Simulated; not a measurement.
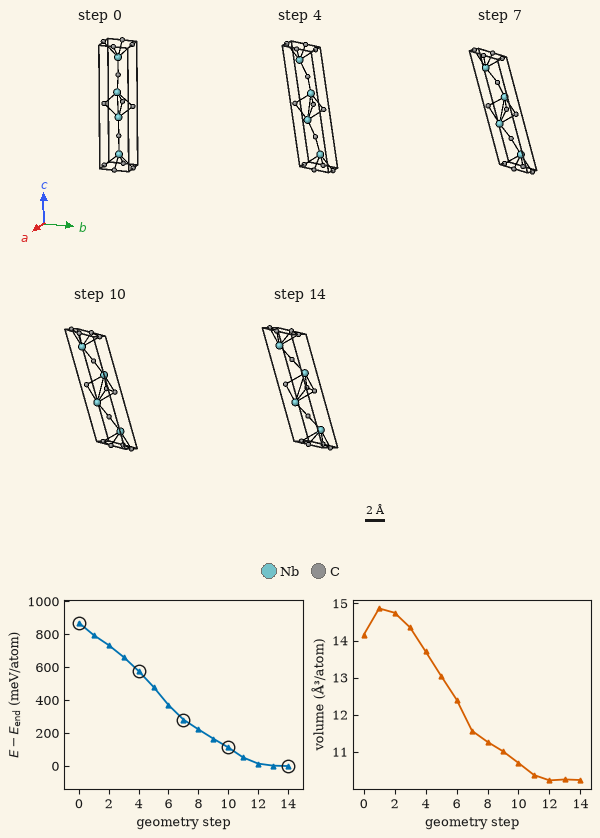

Frames of a relaxation of a crystal of Nb2C3 (a generated structure, set up in P1) (coarse preliminary run), marked on the history of the run. A ball-and-stick model of the cell of the calculation, seen slightly off an axis.

Level of theory: DFT PBE, scalar-relativistic, plane waves, PAW.

Input file:
```yaml
crystal:
  lattice:
    - [3.2335929098, -0.00353677, 0.0382437421]
    - [-0.00353677, 3.2186657824, -0.0470318166]
    - [0.1617830849, -0.1989594103, 13.5992604811]
  atoms:
    - { symbol: Nb, position: [0.4807168381, 0.4985680191, 0.4002898059] }
    - { symbol: Nb, position: [0.5075964999, 0.5071449468, 0.8886267586] }
    - { symbol: Nb, position: [0.5035254346, 0.5154246369, 0.1031846634] }
    - { symbol: Nb, position: [0.4982429995, 0.4642736636, 0.6028953823] }
    - { symbol: C, position: [0.4959541197, 0.5066967535, 0.2515415641] }
    - { symbol: C, position: [0.5068913861, 0.5063207804, 0.7458232023] }
    - { symbol: C, position: [0.0194180611, 0.4964082175, 0.5032043804] }
    - { symbol: C, position: [-0.0039418592, 0.4997948088, 0.0008526736] }
    - { symbol: C, position: [0.4980609761, 0.0078840946, 0.5014099822] }
    - { symbol: C, position: [0.4935355441, -0.0025159211, 0.0021715873] }
basis:
  ecutwfc: 420
kpoints:
  mp_grid: { grid: [6, 6, 2] }
hamiltonian:
  xc: pbe
scf:
  occupations: { method: gaussian, width: 0.2 }
  lower_state_search: "off"
output:
  forces: true
  stress: true
  eigenvalues: true
relax:
  adjacent_minimum: "off"
  f_tol: 0.025
  max_steps: 60
  cell: { stress_tol: 0.25 }
```

Launched with:
```bash
dft run input.yaml --threads 1 --pin off --max-ram 2560MiB --backend cpu --events-out ev --progress --plain --runs-dir out
```

Describe the path.

The run was cut off at its time limit before the relaxation converged, so the last structure is only a point on the way. Nb4 moves most relative to the cell: 1.09 Å in a general direction near [−1 1 0]. By element the largest moves are Nb 1.09 Å, C 0.10 Å. The volume changes by −27.6 %, with a 3.234 → 3.176 Å (−1.8 %), b 3.219 → 3.162 Å (−1.8 %), c 13.602 → 13.506 Å (−0.7 %), α 91.7° → 116.4°, β 88.6° → 63.8°, γ 90.1° → 118.2°. Near-neighbour distances that change, for instance: Nb1–Nb3 5.996 → 2.991 Å, Nb2–Nb4 5.944 → 2.988 Å, Nb1–Nb3 (another image) 5.162 → 3.210 Å, Nb1–Nb3 (another image) 5.059 → 3.199 Å. New bonds form: Nb1–C5 (3.73 → 2.20 Å), Nb1–C5 (3.82 → 2.22 Å), Nb1–Nb3 (5.06 → 3.20 Å), Nb1–Nb3 (6.00 → 2.99 Å). Bond angles that change, for instance: Nb1–C9–Nb4 78.3° → 92.3°, Nb1–C7–Nb4 77.7° → 91.3°, Nb4–C7–Nb4 99.7° → 87.6°. The space group stays P1 (No. 1). Over 14 geometry steps the energy falls by 871 meV per atom. Largest force component: 2.6 eV/Å at the start, 0.38 eV/Å at the end. The pressure goes from 10.07 to −0.31 GPa. From step 0 to 4: Nb1 moves most (0.47 Å), volume −3.1 %, energy −293 meV per atom. From step 4 to 7: Nb atoms move most (0.31 Å), volume −15.6 %, energy −295 meV per atom. From step 7 to 10: C6 moves most (0.20 Å), volume −7.5 %, energy −169 meV per atom. From step 10 to 14: Nb atoms move most (0.16 Å), volume −4.3 %, energy −113 meV per atom.

| step | E − E(0), meV/atom | largest force component, eV/Å | pressure, GPa | volume, Å³/atom |
| --- | --- | --- | --- | --- |
| 0 | 0.00 | 2.5928 | 10.07 | 14.149 |
| 1 | -75.39 | 0.7602 | -0.31 | 14.866 |
| 2 | -136.07 | 0.7141 | -3.04 | 14.749 |
| 3 | -208.49 | 1.0267 | -4.00 | 14.352 |
| 4 | -293.20 | 0.9522 | -4.51 | 13.707 |
| 5 | -389.98 | 0.9605 | -3.31 | 13.049 |
| 6 | -499.87 | 0.9975 | -3.28 | 12.410 |
| 7 | -588.30 | 0.9790 | 2.04 | 11.567 |
| 8 | -647.69 | 0.7489 | -0.72 | 11.269 |
| 9 | -704.32 | 0.6558 | -2.04 | 11.016 |
| 10 | -757.53 | 0.6385 | -0.96 | 10.702 |
| 11 | -818.78 | 0.5707 | 1.95 | 10.377 |
| 12 | -855.93 | 0.9310 | 2.06 | 10.232 |
| 13 | -868.46 | 0.4174 | -2.14 | 10.257 |
| 14 | -870.83 | 0.3789 | -0.31 | 10.242 |

Timing: the PBE cell relaxation behind this (10 atoms in its input) was stopped at its time limit after 9.6 min of wall time on one thread of AMD EPYC (Zen 3), with a peak memory of 0.51 GiB. The host was shared with other jobs. The program was a development build.
